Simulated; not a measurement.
**AlH$_{6}$NO$_{2}$S: density, localisation and related maps**

Input file:

```
crystal:
  periodic: [false, false, false]
  atoms:
    - { symbol: Al, position_ang: [-0.79542, -0.051905, -0.458233] }
    - { symbol: "N", position_ang: [0.24451, 1.504346, -0.342114] }
    - { symbol: O, position_ang: [-0.921635, -1.059362, -1.83974] }
    - { symbol: O, position_ang: [-1.722399, -0.383047, 0.948507] }
    - { symbol: H, position_ang: [1.787319, 0.140973, 0.720484] }
    - { symbol: S, position_ang: [2.160285, -1.072951, 1.22928] }
    - { symbol: H, position_ang: [0.007828, 2.20668, 0.365005] }
    - { symbol: H, position_ang: [0.661494, 1.960331, -1.157243] }
    - { symbol: H, position_ang: [-0.322713, -1.023944, -2.599806] }
    - { symbol: H, position_ang: [-2.239917, -1.201286, 1.002552] }
    - { symbol: H, position_ang: [1.140748, -1.019934, 2.131409] }
basis:
  gaussian: { orbitals: def2-SVP }
hamiltonian:
  xc: pbe
relax:
  f_tol: 0.03
  max_steps: 50
output:
  orbitals: {}
```

Launched as:

```sh
dft run input.yaml --threads 2 --pin off --max-ram 3072MiB --backend cpu --events-out ev --progress --plain --runs-dir out
```

The fields are those of the relaxed geometry.

Computed with RKS PBE/def2-SVP.

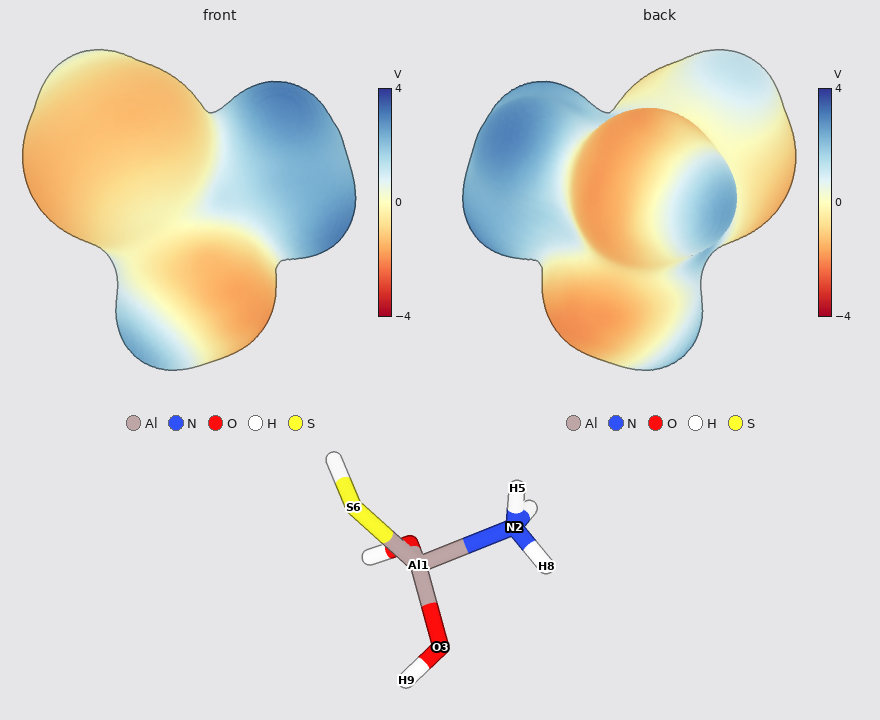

Figure 1. The molecular electrostatic potential painted on the density surface at 0.004 e/bohr³, seen from the front and from behind; the colour scale runs from red (negative) to blue (positive). The bare structure is drawn below in the same view.

### Where is the surface potential most negative and most positive?

The most negative region (about −1.9 V) lies over O3, the most positive (about +3.0 V) over H5, H7 and H8. O3 is a likely acceptor of a hydrogen bond.

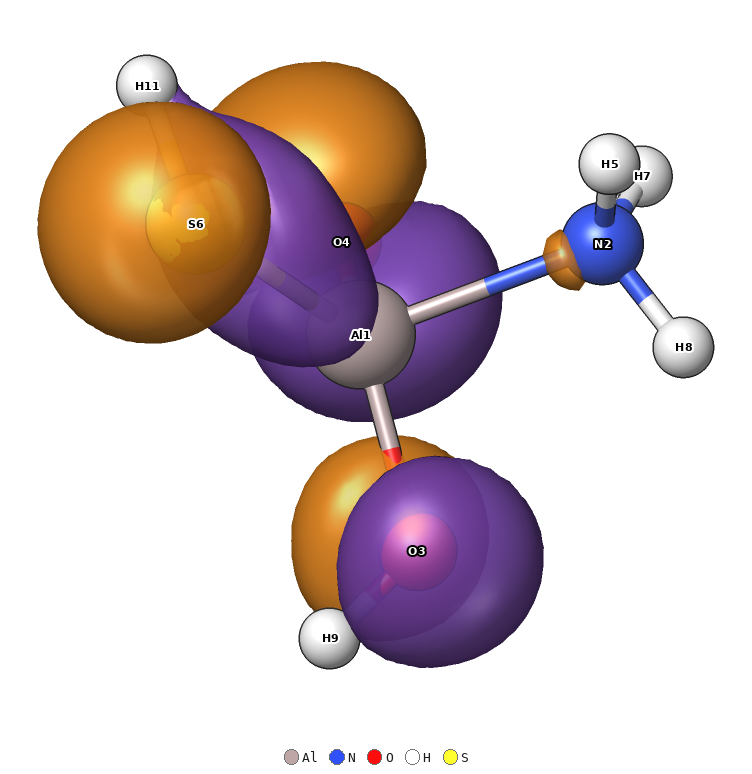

Figure 2. The HOMO−1 at ±0.1 Å⁻³ᐟ² (orange and purple are the two phases), seen across its widest extent.

### Where does this orbital lie, and at what energy?

Its weight (Hirshfeld) is mainly on O4 (about 55 %), O3 (about 20 %) and S6 (about 15 %); largely a combination of lone pairs on O4, O3 and S6. Its energy is −5.87 eV.

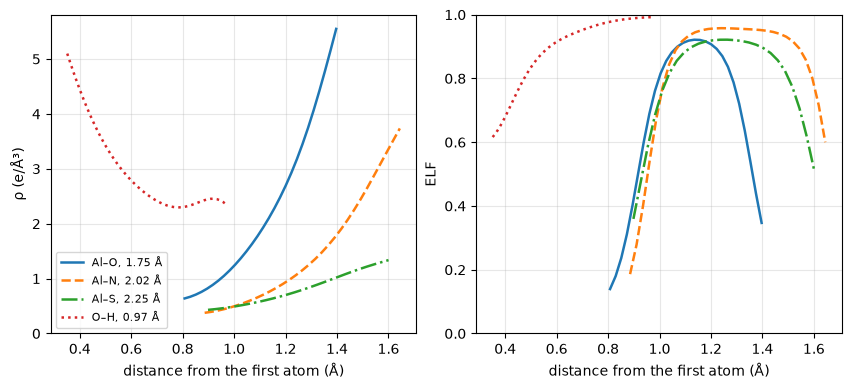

Figure 3. Electron density and ELF along straight lines between neighbouring atoms. The curves leave out the atomic cores.

### What can be read from the curves?

Al–O (1.75 Å): ρ at the midpoint is about 0.76 e/Å³; the ELF peaks at about 0.90 in the valence shell of O, 0.6 Å from its nucleus, and is about 0.30 at the midpoint.
Al–N (2.02 Å): ρ is about 0.51 e/Å³ halfway; the ELF peaks at about 0.95 between the atoms, as expected for a polar covalent bond.
Al–S (2.25 Å): ρ is about 0.61 e/Å³ halfway; the ELF peaks at about 0.90 in the valence shell of S, 1.0 Å from its nucleus, and is about 0.90 at the midpoint.
O–H (0.97 Å): ρ at the midpoint is about 3.6 e/Å³; the ELF climbs to about 1 towards the hydrogen, as it does in any bond to H: a covalent bond by its length.

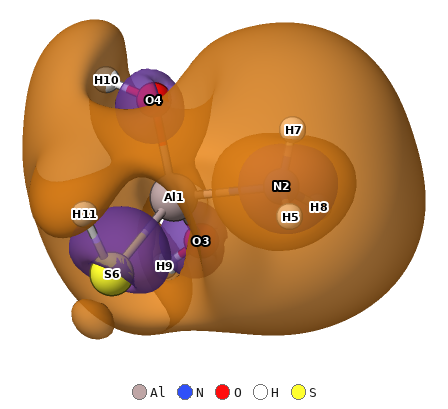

Figure 4. The LUMO at ±0.05 Å⁻³ᐟ² (orange and purple are the two phases), seen from one side.

### Where does this orbital lie, and at what energy?

By Hirshfeld shares it lies mainly on Al1 (about 20 %), N2 (about 15 %), H5 (about 15 %), H7 (about 15 %), H8 (about 15 %) and S6 (about 5 %). Its energy is −0.39 eV.

The PBE/def2-SVP relaxation behind this (11 atoms in its input) took 30 s on 2 threads of Intel Xeon 6975P-C (Granite Rapids), with a peak memory of 0.17 GiB. The host was shared, so the time is rough. The program was a development build.
